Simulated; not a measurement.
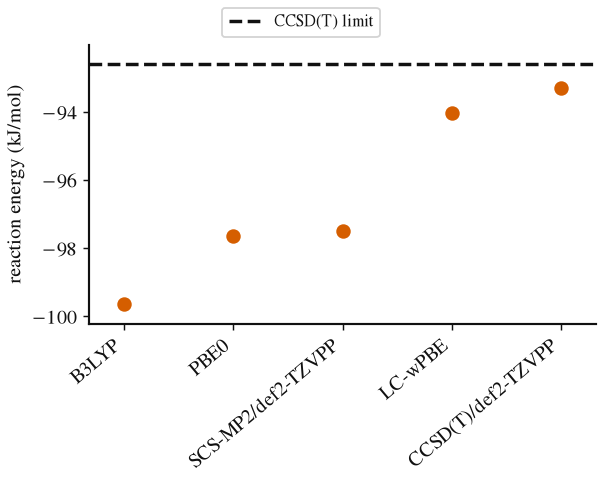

Electronic reaction energy of C₄H₁₀BF (CCB(F)CC) + HCl (Cl) → C₂H₅BClF (CCB(F)Cl) + C₂H₆ (CC) (SMILES in brackets) at several levels (functionals in def2-TZVPP unless a basis is named), isolated molecules at PBE0-D4 triple-zeta geometries, minima by their frequencies, no zero-point or thermal terms. The line is frozen-core CCSD(T) at the basis limit (MP2 extrapolated from triple and quadruple zeta, plus CCSD(T) less MP2 in a smaller set). The distance of SCS-MP2/def2-TZVPP and CCSD(T)/def2-TZVPP to the limit includes basis error.

**What range do the values span, the line included?**

From −99.7 kJ/mol (B3LYP) to −92.6 kJ/mol (CCSD(T) limit).

**Give the values.**

```csv
level,kJ/mol,less CCSD(T) limit
B3LYP,−99.7,−7.0
PBE0,−97.6,−5.0
SCS-MP2/def2-TZVPP,−97.5,−4.9
LC-wPBE,−94.0,−1.4
CCSD(T)/def2-TZVPP,−93.3,−0.7
CCSD(T) limit,−92.6,0.0
```

Caveats: one conformer of each flexible molecule.
